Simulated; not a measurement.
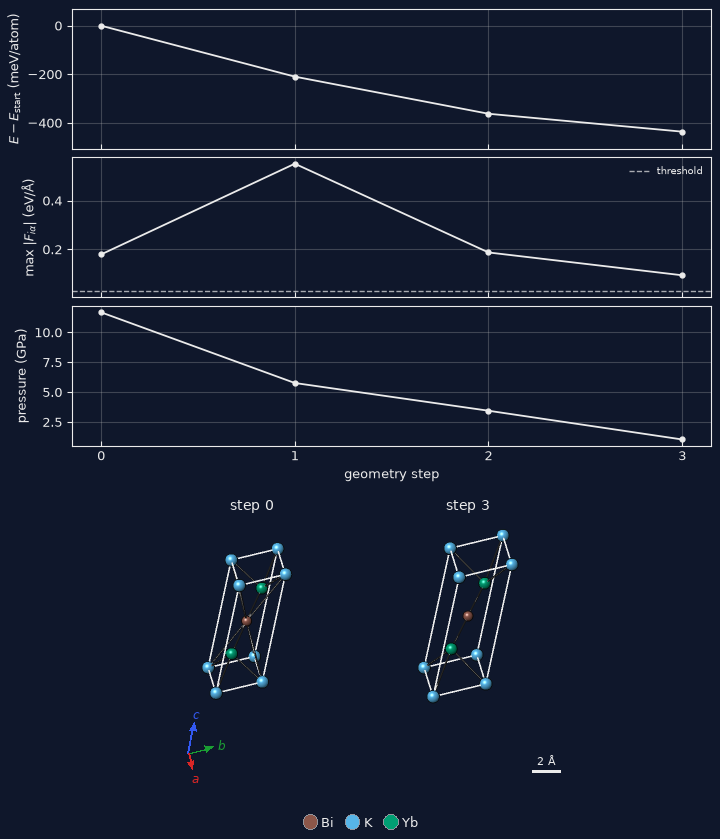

First and last geometry of a relaxation of solid KYb₂Bi (a generated structure, set up in R-3m), with the history of the run. The picture is a ball-and-stick view of the cell of the calculation, seen from a free direction.

The start is a swapped structure.

The calculation used DFT, PAW plane waves, PBE. (plane-wave cutoff 420 eV; k-point mesh 5 × 5 × 5; occupations methfessel paxton; smearing width 0.073 eV; non-collinear spin; cell and atoms relaxed; force threshold 0.03 eV/Å; at most 60 steps)

Read the history and describe the run.

The run was cut off at its time limit before the relaxation converged, so the last structure is only a point on the way. Over 3 geometry steps the energy falls by 436 meV per atom. Largest force component: 0.18 eV/Å at the start, 0.094 eV/Å at the end. Pressure: 11.68 GPa at the start and 1.04 GPa at the end. A Yb atom moves most relative to the cell: 0.31 Å along [−1 1 −3]. By element the largest moves are Yb 0.31 Å, Bi 0.02 Å, K 0.01 Å. The drawn cell changes as follows: a = b 4.219 → 4.806 Å (+13.9 %), c 7.975 → 8.843 Å (+10.9 %), α 74.7° → 74.2°, β 105.3° → 105.8°; the volume changes by +43.5 %. Some distances before and after: K–Yb 3.252 → 3.867 Å, Bi–K 4.496 → 5.032 Å, Bi–K 4.527 → 5.033 Å, Bi–Yb 2.922 → 3.155 Å. Bond angles that change, for instance: Bi–Yb–K 172.6° → 164.3°, Bi–Yb–K 172.4° → 164.3°, Yb–Bi–Yb 88.5° → 80.8°. The space group (tolerance 0.01 Å) goes from P1 (No. 1) to R-3m (No. 166). The program noted that the start was displaced slightly to test its symmetry, and that the starting moments weren't kept.

Limits of the set-up: 4f states are treated without a Hubbard U.

Run time: the run behind this (4 atoms in its input) was stopped at its time limit after 70 min of wall time on 2 threads of Arm Neoverse N1, with a peak memory of 2 GiB. The command was `dft run input.yaml --threads 2 --pin off --max-ram 2560MiB --backend cpu --events-out ev --progress --plain --runs-dir out`. The host was shared, so the time is rough. The program was a development build.
